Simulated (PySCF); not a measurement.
C7H10OSi

Input file:

```
{"job": {"kind": "nmr", "xc": "PBE0", "basis": "pcSseg-1"}, "charge": 0, "multiplicity": 1}
C      3.799876    -0.486597    -0.932909
C      2.675421    -0.325731    -0.502892
C      1.357445    -0.184348     0.023199
C      0.584219     0.897346    -0.226126
C     -0.795624     0.986688     0.366777
C     -1.859602     1.439719    -0.632657
Si    -1.009591    -0.767283     1.072575
O     -1.926573    -1.747903     0.078782
C      0.791783    -1.279120     0.908167
H      4.793741    -0.617718    -1.318374
H      0.956708     1.706944    -0.864438
H     -0.771667     1.707409     1.208511
H     -2.844228     1.549441    -0.150696
H     -1.605647     2.414935    -1.079789
H     -1.966128     0.714188    -1.453873
H     -1.568495    -0.787370     2.461164
H     -2.880295    -1.634847     0.111182
H      0.919511    -2.274873     0.454098
H      1.314828    -1.305141     1.879686
```

Command:

```sh
OMP_NUM_THREADS=1 python probes_run.py task.json out
```

Geometry: PBE0-D3(BJ)/def2-SVP.

These are results of PySCF, PBE0/pcSseg-1, SCF density, gas phase, non-relativistic, not measurements.

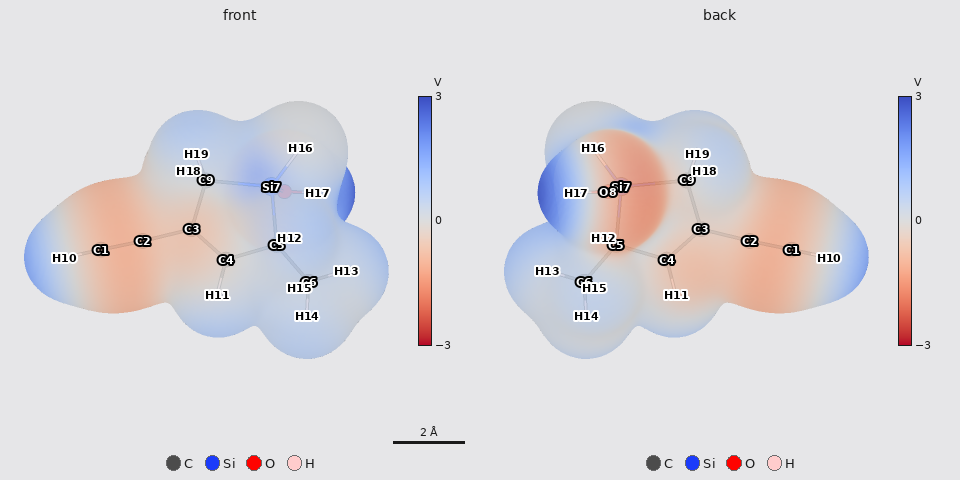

Figure 1. The electrostatic potential painted on the density surface at 0.002 e/bohr³, seen from the front and from behind; red is negative and blue positive.

Where is the surface potential most negative and most positive?

The most negative region (about −1.5 V, or −35 kcal/mol for a unit charge) lies over O8, the most positive (about +2.5 V, or +58 kcal/mol for a unit charge) over H17. O8 is a likely acceptor of a hydrogen bond.

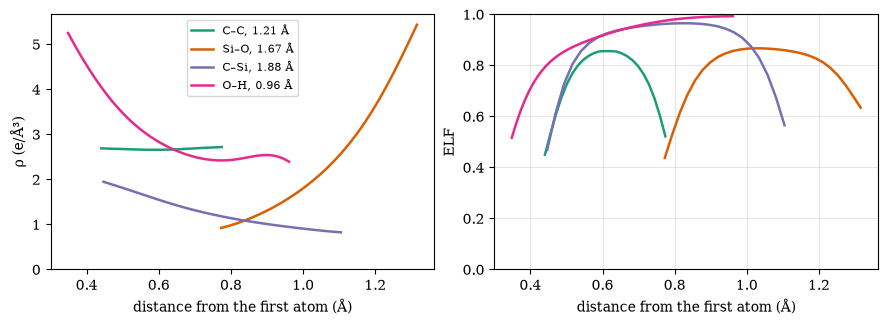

Figure 2. Electron density and electron localisation function along straight lines between neighbouring atoms. The curves leave out the atomic cores.

What can be read from the curves?

C–C (1.21 Å): the density is about 2.7 e/Å³ at the midpoint; the ELF peaks at about 0.85 between the atoms (a short, multiple covalent bond).
Si–O (1.67 Å): ρ at the midpoint is about 1.1 e/Å³; the ELF peaks at about 0.85 between the atoms: a shared but strongly polarised pair.
C–Si (1.88 Å): the density is about 0.97 e/Å³ at the midpoint; the ELF peaks at about 0.95 between the atoms, as expected for localised, covalent bonding.
O–H (0.96 Å): ρ is about 3.6 e/Å³ halfway; the ELF climbs to about 1 towards the hydrogen, as it does in any bond to H (an ordinary covalent bond to hydrogen).

Run time: the PBE0/pcSseg-1 NMR shielding run behind this (19 atoms in its input) took 84 s on one thread of Arm Neoverse N1, with a peak memory of 0.98 GiB. The host was shared with other jobs, which can slow a run.
